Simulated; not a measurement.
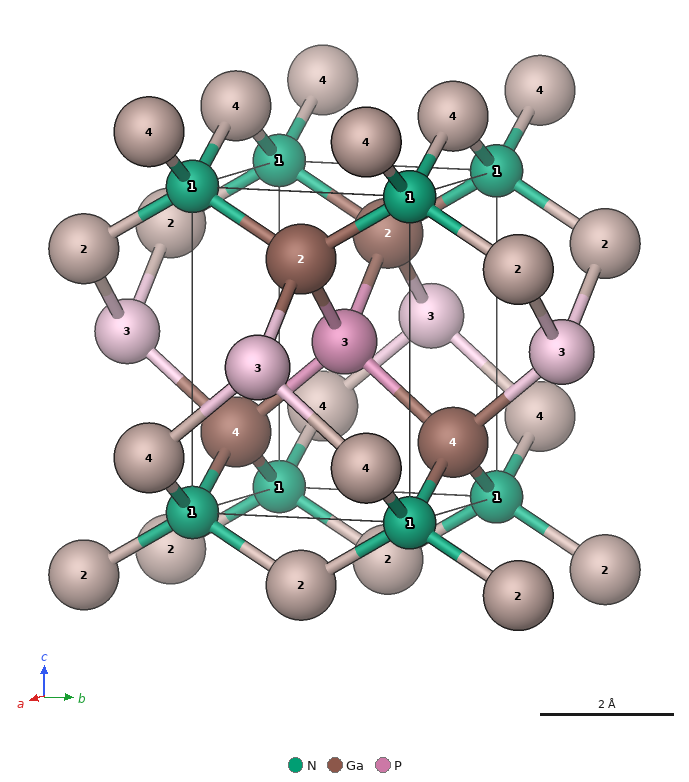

**Figure 1.** The input geometry (ball-and-stick view of the cell of the calculation, seen slightly off an axis; neighbours outside the cell are drawn fainter; atoms are numbered from 1 in the order of the input). An atom can appear more than once, as a periodic image.

# Ga2PN: Wannier-function calculation

System: Ga2PN (4 atoms in the cell).
Method: DFT, PBE, plane waves, PAW.

The structure was built on a prototype by a generator; it need not be a known phase. The run did not end well. The geometry comes from this level: r2SCAN. It belongs to a series of runs on one base structure; here: no frozen window. Figures and captions count atoms from 1; the log counts them from 0 in places.

Input file:
```yaml
crystal:
  lattice:
    - [3.530910308, 0.0, 0.0]
    - [0.0, 3.530910308, 0.0]
    - [0.0, 0.0, 4.9571255115]
  atoms:
    - { symbol: "N", position: [0.0, 0.0, 0.0] }
    - { symbol: Ga, position: [0.0, 0.5, 0.792783836] }
    - { symbol: P, position: [0.5, 0.5, 0.5] }
    - { symbol: Ga, position: [0.5, 0.0, 0.207216164] }
kpoints:
  mp_grid: { grid: [6, 6, 4] }
  band_path:
    path:
      - [[0.0, 0.0, 0.0], [0.0, 0.5, 0.0], [0.5, 0.5, 1.915647559229e-33], [0.0, 0.0, 0.0], [1.742855896867e-50, 0.0, 0.5], [1.742855896867e-50, 0.5, 0.5], [0.5, 0.5, 0.5], [1.742855896867e-50, 0.0, 0.5]]
      - [[0.0, 0.5, 0.0], [1.742855896867e-50, 0.5, 0.5]]
      - [[0.5, 0.5, 1.915647559229e-33], [0.5, 0.5, 0.5]]
    npoints: 10
hamiltonian:
  xc: pbe
scf:
  occupations: { method: fermi_dirac, width: 0.02 }
  n_extra_bands: 16
output:
  forces: false
  stress: false
  eigenvalues: true
  wannier:
    kmesh: [6, 6, 4]
    projections:
      - { species: "N", l: s, shell: 2 }
      - { species: "N", l: p, shell: 2 }
      - { species: P, l: s, shell: 3 }
      - { species: P, l: p, shell: 3 }
      - { species: Ga, l: s, shell: 4 }
      - { species: Ga, l: p, shell: 4 }
    minimise: true
    write_hr: true
    conv_tol: 1.0e-08
    max_iter: 1000
    disentanglement: { window: [-13.62, 16.7] }
```

Run as:
```bash
dft run input.yaml --threads 4 --pin off --max-ram 3686MiB --backend cpu --events-out ev --progress --plain --runs-dir out
```

Log:
```
scf.n_extra_bands = 16 over 18 filled bands (N_el = 36.0): the run solves 34 bands
Engine: dft, aarch64-unknown-linux-gnu
Pseudopotentials: kind: paw
Pseudopotential: N, paw, valence charge 5, recommended cutoff 420 eV (normal), N.paw
Pseudopotential: Ga, paw, valence charge 13, recommended cutoff 420 eV (normal), Ga.paw
Pseudopotential: P, paw, valence charge 5, recommended cutoff 420 eV (normal), P.paw
Functional definition: PBE
  parameter kappa = 0.804
  parameter beta = 0.06672455060314922
  exchange = pbe_x(kappa = kappa, mu = beta*pi^2/3)
  correlation = pbe_c(beta = beta)
Crystal: 4 atoms, lattice volume = 61.802 Å³
Basis set: ecut = 420 eV, 1213 PW (Γ)
Bands: 34, of which v1, the nominal top of the filled ones, is band 18 counted from 1 (17 counted from 0)
Symmetry: 8 space group operations
Space group: P-4m2 (ITA 115), of the structure as read, at distance tolerance 4.0e-5 Å
k-points: 30 of 144 (time reversal used)
Non-local potential: N, projectors of the file, l = 0: 2, l = 1: 2, l = 2: 1
Non-local potential: Ga, projectors of the file, l = 0: 2, l = 1: 2, l = 2: 3, l = 3: 1
Non-local potential: P, projectors of the file, l = 0: 2, l = 1: 2, l = 2: 2
PAW form: soft (Blöchl's): semilocal exchange-correlation on the pseudo side does not see the compensation charge
PAW one-centre angular grid: N, 110 points (default); XC on 64 Gauss nodes
PAW one-centre angular grid: Ga, 590 points (default); XC on 64 Gauss nodes
PAW one-centre angular grid: P, 110 points (default); XC on 64 Gauss nodes
Initial density: superposition of atomic densities (neutral atoms: chi_scale 0, normalization atom), corrected by the library's trained network
Initial wavefunctions: pseudopotential atomic-orbital guess
Functional: x = pbe(κ = 0.804, μ = 0.2195149727645171), c = pbe(β = 0.06672455060314922)
SCF iter   1: F=—  HF=-8706.512291 eV  |F-HF|=—  |Δ(HF+E_count)|=         —  Δρ=2.52e-3  dr2=3.66e-3  ethr=1.77e-3  ⟨swp⟩=6.7  Hψ=5375  notcnv=0  defer=77
preconditioner: auto → none  [insulator: Δε(μ)=0.697 eV  Ē_g=20.890 eV  σ=0.020 eV  W_gap=0.63  n_scr=14 (ndim 8)  ℏωp=28.3 eV  f_vac=0.005  D(μ)=0.50/eV (n_scr^D=0)  ε∞_Penn≈2.8]
SCF iter   2: F=—  HF=-8706.512416 eV  |F-HF|=—  |Δ(HF+E_count)|=   1.25e-4  Δρ=1.08e-3  dr2=7.39e-4  ethr=1.02e-5  ⟨swp⟩=2.1  Hψ=1674  notcnv=0  defer=288
SCF iter   3: F=—  HF=-8706.512437 eV  |F-HF|=—  |Δ(HF+E_count)|=   2.10e-5  Δρ=2.17e-4  dr2=2.34e-5  ethr=2.05e-6  ⟨swp⟩=2.1  Hψ=866  notcnv=0  defer=288
SCF iter   4: F=—  HF=-8706.512444 eV  |F-HF|=—  |Δ(HF+E_count)|=   6.85e-6  Δρ=5.41e-5  dr2=1.43e-6  ethr=6.49e-8  ⟨swp⟩=2.0  Hψ=1257  notcnv=0  defer=288
SCF iter   5: F=—  HF=-8706.512443 eV  |F-HF|=—  |Δ(HF+E_count)|=   4.37e-7  Δρ=2.92e-5  dr2=2.39e-7  ethr=3.97e-9  ⟨swp⟩=2.0  Hψ=1262  notcnv=0  defer=288
SCF iter   6: F=-8706.512444 eV  HF=-8706.512444 eV  |F-HF|=6.56e-9  |Δ(HF+E_count)|=   1.59e-7  Δρ=3.47e-6  dr2=4.99e-9  ethr=2.78e-10  ⟨swp⟩=8.7  Hψ=4969  notcnv=0
SCF 1 converged in 6 iterations: F = -8706.512444 eV  dr2 = 4.99e-9
  greatest PAW one-centre occupation: 0.995 electrons in one spin orbital (limit 2), on the Ga atom at site 3 (counted from 0), in its partial waves of l = 2
```

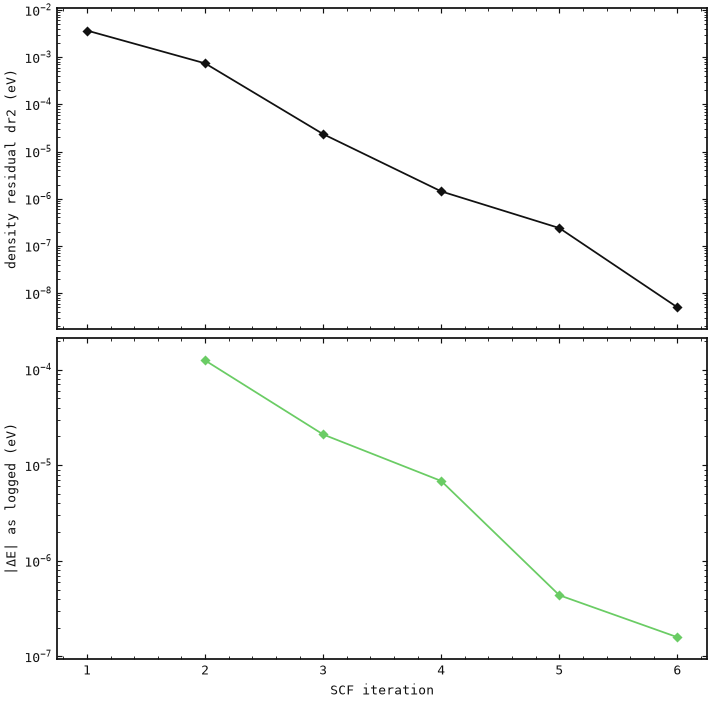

**Figure 2.** Convergence of the self-consistent field: density residual dr2 and size of the energy change against the SCF iteration. The residual falls at every step. The field converged; the run failed or was cut off later.

```
NSCF: frozen V_eff on 93 k-points
NSCF: frozen V_eff on 33 k-points
the Wannier pass solved 33 of the 144 points of its mesh, and has the states at the others by symmetry: states obtained by the crystal's operations at points that were solved too leave a residual of 3.70e-13 eV (read by the count's bands and the next), within 6.67e-6 eV
SCF converged after 6 iterations
Free energy (F): -8706.512444 eV
Harris-Foulkes:  -8706.512444 eV  (|F-HF|=6.56e-9)
Internal energy: -8706.511796 eV  (E = F + TS)
E sigma→0 (E₀):  -8706.512120 eV
Entropy (-TS):   -0.000648 eV (-0.162 meV/atom)
Fermi energy:    8.745759 eV
--- Per-component energies (eV) ---
  E_band       = -71.274586
  E_kinetic    = 432.197428
  E_local      = -4265.191428  (includes V_loc(G=0)·N_el)
  E_nonlocal   = 933.370703
  E_hartree    = 1968.516512
  E_xc         = -259.497010
  E_vxc        = -253.005992  (∫ρ·V_xc dr)
  E_paw        = -4678.198026  (= ΣΔE_a)
  E_vpaw       = -855.677289  (= ΣTr[D̂ρ^β])
  E_aug_tail   = -0.000137  (compensation charges beyond the density's cutoff)
  E_ewald      = -2837.709838
  E_smearing   = -0.000648  (= −TS)
  E_closure    = 0.000000  (closes the sum)
  Σ components = -8706.512444   (vs F -8706.512444, Δ=0.00e0)
--- Band table (eV; the first three rows and the last of 30) ---
  k-point 0: bands = ["-7.0715", "-5.9392", "-5.9392", "-5.9035", "-5.8487", "-5.7980", "-5.7736", "-5.7736", "-5.7543", "-5.6930", "-5.6306", "-2.0695", "1.8932", "5.1979", "5.1979", "8.1797", "8.3317", "8.7342", "8.7342", "11.7144", "12.3376", "14.4945", "14.4945", "14.6392", "19.6936", "19.7714", "19.7719", "19.7719", "20.9418", "21.4356", "23.5037", "23.5037", "23.7934", "25.6095"]
  k-point 1: bands = ["-7.0479", "-5.9404", "-5.9275", "-5.9275", "-5.8564", "-5.7978", "-5.7880", "-5.7880", "-5.7505", "-5.6968", "-5.4281", "-2.6526", "2.6815", "5.3666", "5.3666", "6.6654", "8.3372", "8.3372", "9.8238", "12.0830", "12.8303", "13.6557", "14.9114", "14.9114", "18.4207", "19.1861", "19.5803", "19.5803", "21.0676", "21.4310", "23.7611", "23.7611", "24.7348", "25.3861"]
  k-point 2: bands = ["-7.0253", "-5.9656", "-5.9126", "-5.9126", "-5.8434", "-5.8098", "-5.8053", "-5.8053", "-5.7461", "-5.7011", "-5.1853", "-3.2063", "3.6193", "5.5755", "5.5755", "5.6419", "7.9270", "7.9270", "10.9926", "12.2552", "12.7875", "13.4897", "15.3343", "15.3343", "16.7105", "18.2063", "19.2839", "19.2839", "21.2158", "23.5417", "24.7322", "25.1206", "25.1206", "25.9808"]
  k-point 29: bands = ["-6.8301", "-6.0580", "-5.9427", "-5.8358", "-5.8358", "-5.7686", "-5.7686", "-5.7335", "-5.7253", "-5.7253", "-4.0455", "-0.3888", "2.0067", "2.0067", "4.5390", "4.6784", "4.6784", "4.9375", "12.7413", "13.2895", "13.2895", "14.5354", "15.8699", "16.0155", "18.1654", "18.1654", "19.5777", "19.5777", "23.2257", "25.3589", "25.5207", "25.5207", "25.7046", "26.5802"]
Error: output.wannier: at mesh point 0 (counted from 0) output.wannier.disentanglement.window holds 14 states for 16 functions, beside 10 of inner shells that are left out. Raise the window's top, and output.wannier.disentanglement.top_band where it is typed. No Wannier file is written
```

Outcome:

- outcome: ended with an error
- space group (tolerance 0.01 Å): P-4m2 (115)
- electrons treated: 36
- free energy: −8706.5124 eV
- Fermi energy: 8.746 eV
- hardware: 4 threads of Arm Neoverse V1, 24 GiB of memory available, shared host
- wall time: 6 s (CPU time 23 s)
- peak memory: 0.41 GiB

Settings chosen away from the usual ones: no frozen window. The run ended with an error: “output.wannier: at mesh point 0 (counted from 0) output.wannier.disentanglement.window holds 14 states for 16 functions, beside 10 of inner shells that are left out. Raise the window's top, and output.wannier.disentanglement.top_band where it is typed. No Wannier file is written” Warnings of the run: an analysis step after the SCF failed.
